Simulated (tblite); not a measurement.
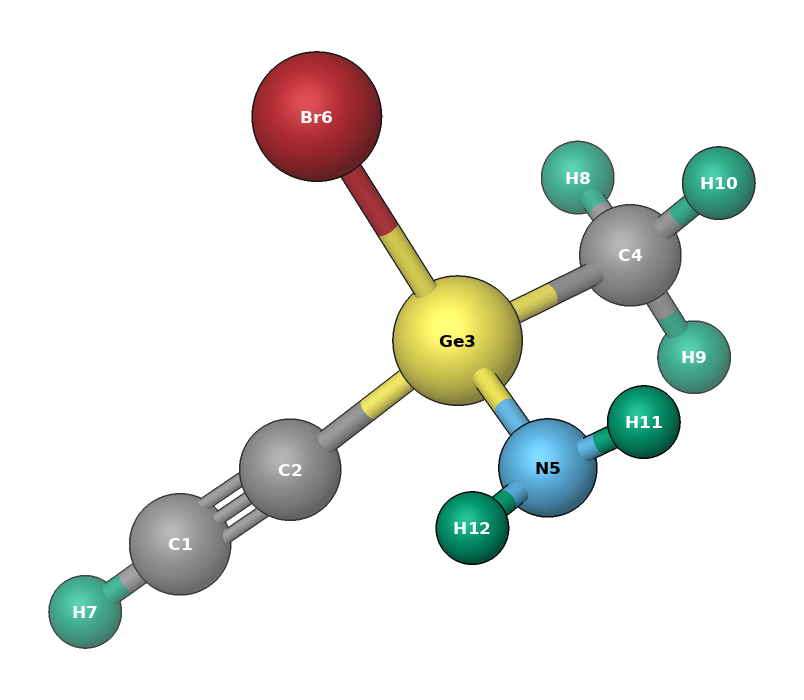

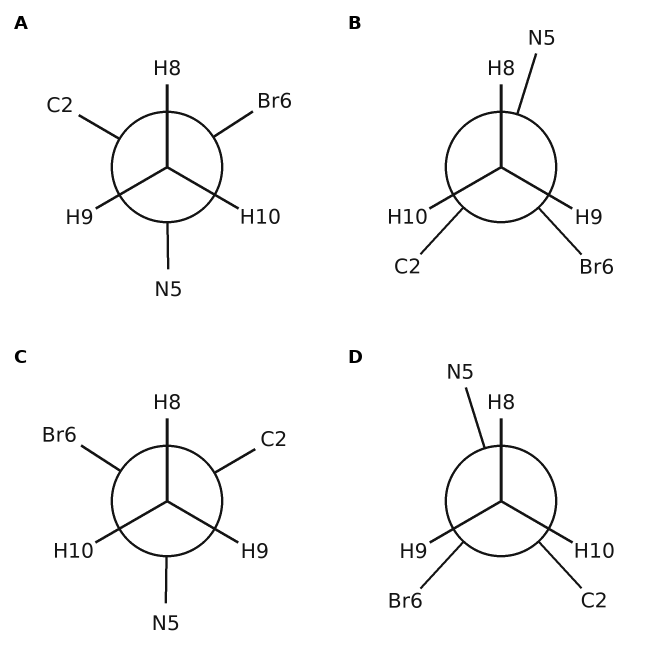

Depth is shown by fading: the farther an atom, the more it takes the colour of the background. Bonds that would overlap in a projection are set slightly apart. The geometry was computed by an optimisation with GFN2-xTB. A GFN2-xTB frequency run at this geometry shows a minimum.

Which Newman projection shows the view along C4–Ge3, with C4 in front?

Answer. C. The torsion angle H8–C4–Ge3–Br6 is −57°, synclinal (gauche).

Cost: the GFN2-xTB harmonic vibrations run behind this (12 atoms in its input) took 0.62 s on one thread of Arm Neoverse N1, with a peak memory of 0.18 GiB. The host was shared with other jobs, which can slow a run.
